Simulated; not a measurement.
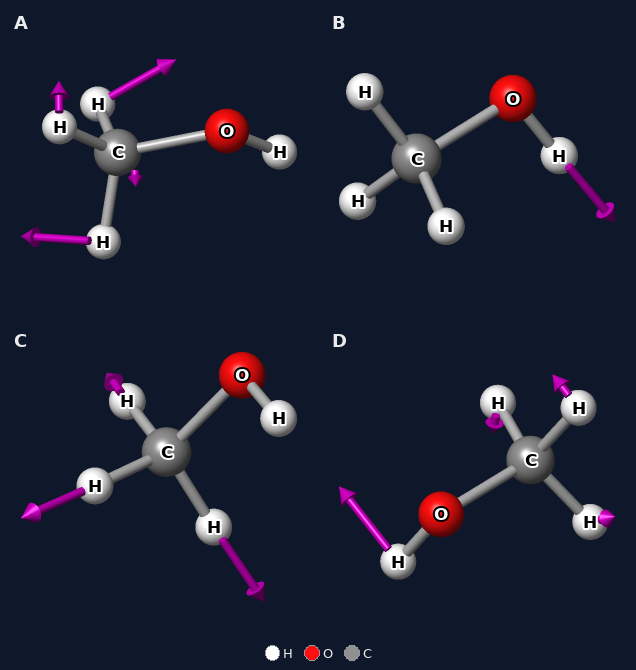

4 normal modes of one molecule or complex, as arrows. Harmonic vibrations computed with RKS PBE0-D4/def2-TZVP at a stationary point of the same level.

> Match the panels to the wavenumbers 307 cm⁻¹, 1174 cm⁻¹, 3005 cm⁻¹, 3879 cm⁻¹.

A: 1174 cm⁻¹, H–C–O bending
B: 3879 cm⁻¹, O–H stretching
C: 3005 cm⁻¹, in-phase stretching of 2 C–H bonds
D: 307 cm⁻¹, a torsion or out-of-plane motion in which bond lengths and bond angles hardly change

Time and hardware: the PBE0-D4/def2-TZVP vibrational analysis behind this (6 atoms in its input) took 3.4 s of wall time on 8 threads of AMD EPYC 9R45. The host was shared, so the time is rough. The program was a development build.
